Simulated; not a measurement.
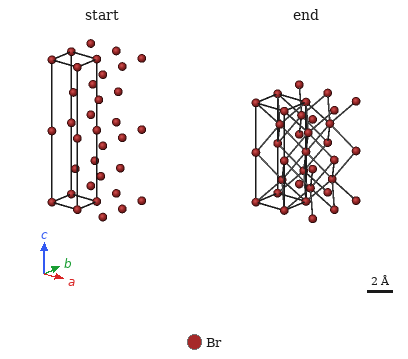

The structure of crystalline Br (built on the dhcp_194 type) before (left) and after (right) a relaxation, at one scale.

The picture is a ball-and-stick view of the cell of the calculation, repeated 2 × 2 × 1 with one cell outlined, seen slightly off an axis.

Case: dhcp type (P6_3/mmc, No. 194).

These are results of DFT PBE, scalar-relativistic, plane waves, PAW, not measurements.

Input
```yaml
crystal:
  lattice:
    - [3.647716041, 0.0, 0.0]
    - [-1.8238580205, 3.1590147573, 0.0]
    - [0.0, 0.0, 11.7646041924]
  atoms:
    - { symbol: Br, position: [0.0, 0.0, 0.0] }
    - { symbol: Br, position: [0.0, 0.0, 0.5] }
    - { symbol: Br, position: [0.3333333333, 0.6666666667, 0.75] }
    - { symbol: Br, position: [0.6666666667, 0.3333333333, 0.25] }
basis:
  ecutwfc: 420
kpoints:
  mp_grid: { grid: [15, 15, 4] }
hamiltonian:
  xc: pbe
scf:
  occupations: { method: gaussian, width: 0.1 }
output:
  forces: true
  stress: true
  eigenvalues: true
relax:
  adjacent_minimum: "off"
  f_tol: 0.01
  max_steps: 80
  cell: { stress_tol: 0.05 }
```

What changed between the two?

No atom moves by more than 0.005 Å relative to the cell. The volume changes by −13.3 %, with a = b 3.648 → 4.066 Å (+11.5 %), c 11.765 → 8.207 Å (−30.2 %). Some distances before and after: Br1–Br3 3.617 → 3.118 Å. The space group stays P6_3/mmc (No. 194). The energy falls by 1.180 eV per cell of the calculation in 10 accepted moves (12 points after the start). All forces vanish by symmetry, so only the cell relaxes. Pressure: −3.28 GPa at the start and 0.01 GPa at the end. The SCF was repeated twice at an unchanged geometry on a basis and grid sized afresh for the cell, which shifted the energy by 1.3 meV per cell of the calculation at most.

Time and hardware: the PBE cell relaxation behind this (4 atoms in its input) took 2.3 min of wall time on one thread (processor not recorded). The program was a development build.
